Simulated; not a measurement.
CH2ClGa···CH4

Input file:

```
crystal:
  periodic: [false, false, false]
  atoms:
    - {symbol: Ga, position_ang: [-0.903473, 0.242650, -1.298454]}
    - {symbol: C, position_ang: [1.069023, 0.597015, 1.138602]}
    - {symbol: C, position_ang: [-1.234627, -1.497550, -0.891711]}
    - {symbol: H, position_ang: [0.135576, 0.039943, 1.250576]}
    - {symbol: Cl, position_ang: [-1.155336, 2.339923, -1.306351]}
    - {symbol: H, position_ang: [1.760489, 0.258959, 1.910065]}
    - {symbol: H, position_ang: [1.526476, 0.403495, 0.165123]}
    - {symbol: H, position_ang: [0.882174, 1.663752, 1.250208]}
    - {symbol: H, position_ang: [-0.351858, -2.014736, -0.514626]}
    - {symbol: H, position_ang: [-1.728544, -2.033650, -1.703232]}
basis:
  gaussian: {orbitals: def2-TZVPP}
hamiltonian: {xc: pbe0, dispersion: d4}
output: {orbitals: {seedname: orbitals}}
```

Command:

```sh
dft run in.yaml --threads 4 --pin off --events-out ev --progress --plain --max-ram 9574MiB
```

The product side of a reaction path; geometry: PBE0-D4/def2-TZVP.

All numbers below come from an electronic-structure code, RKS PBE0-D4/def2-TZVPP.

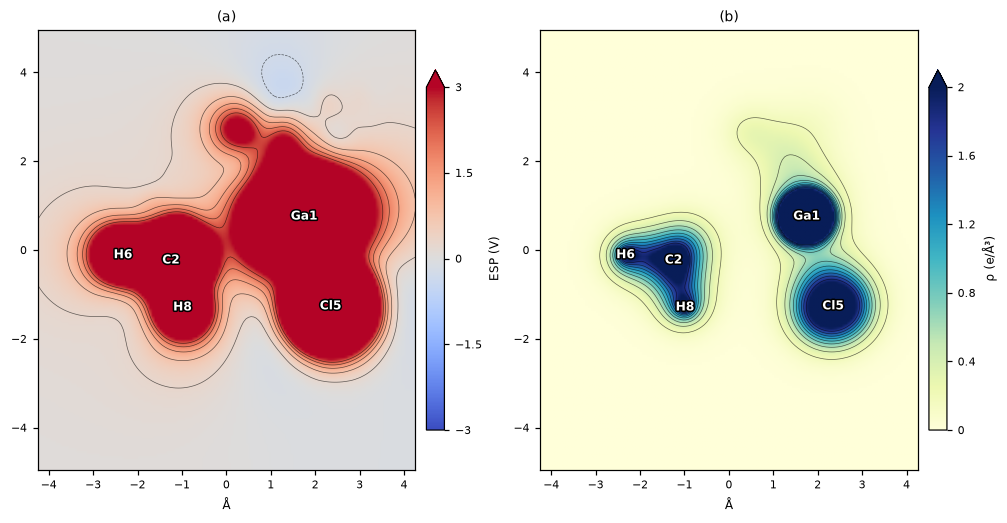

Figure 1. (a) electrostatic potential; (b) total electron density on the plane of atoms H6, C2 and H8.

### What does the map show?

- Atoms in the plane: Ga, C, Cl and H.
- C2···Ga1 (3.16 Å): the density falls to about 0.06 e/Å³ on the way.
- Ga–Cl (2.11 Å): ρ at the midpoint is about 0.77 e/Å³.
- C–H (1.09 Å): the density is about 2 e/Å³ at the midpoint.
- Outside the dense part of the complex the potential is most negative (−0.4 V) near H10, which lies off the plane.

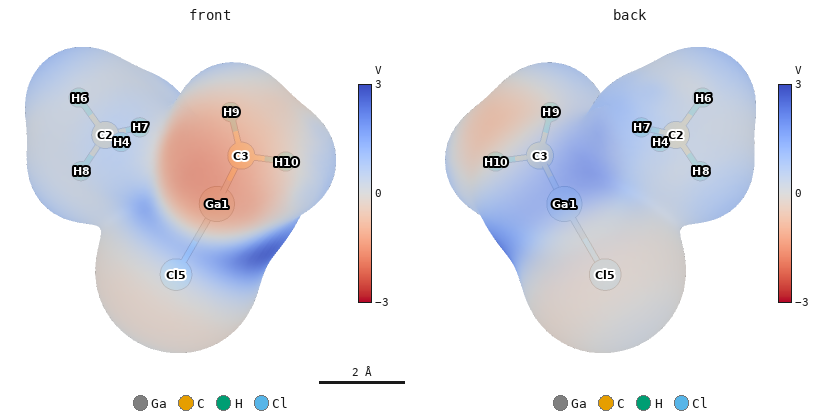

Figure 2. The molecular electrostatic potential painted on the density surface at 0.002 e/bohr³, seen from the front and from behind; the colour scale runs from red (negative) to blue (positive).

### Where is the surface potential most negative and most positive?

The most negative region (about −1.5 V, or −35 kcal/mol for a unit charge) lies over C3, the most positive (about +2.6 V, or +60 kcal/mol for a unit charge) over Ga1.

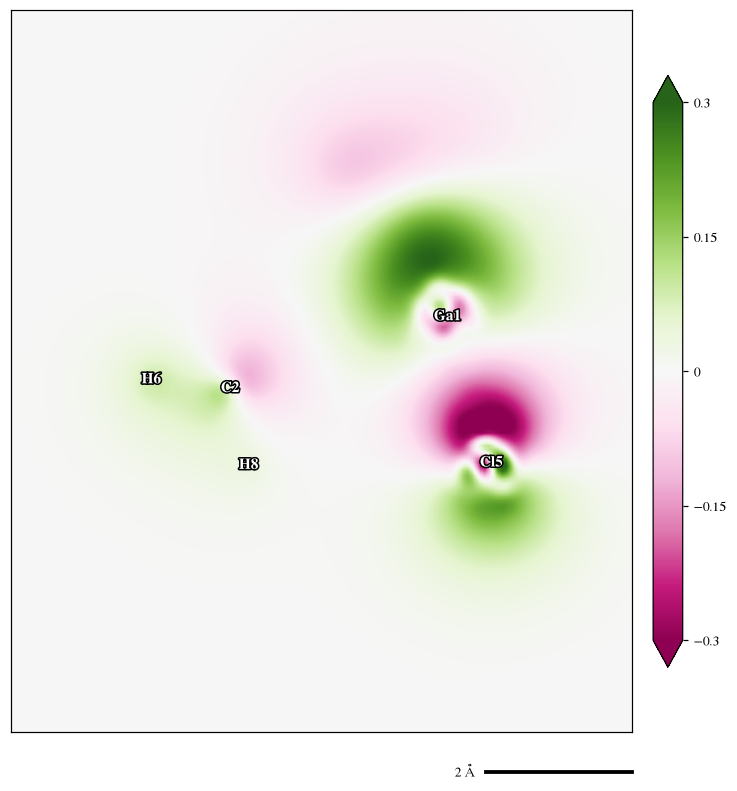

Figure 3. The HOMO−1 on the plane of atoms H6, C2 and H8 (values in Å⁻³ᐟ²; the overall sign is arbitrary).

### Describe this orbital and give its energy.

It lies mainly on Cl5 (about 40 %), C3 (about 30 %) and Ga1 (about 20 %). Its energy is −9.58 eV.

A run of the PBE0-D4/def2-TZVPP calculation behind this (10 atoms in its input) took 3 s of wall time on 4 threads of Arm Neoverse V2. The host was shared, so the time is rough. The program was a development build.
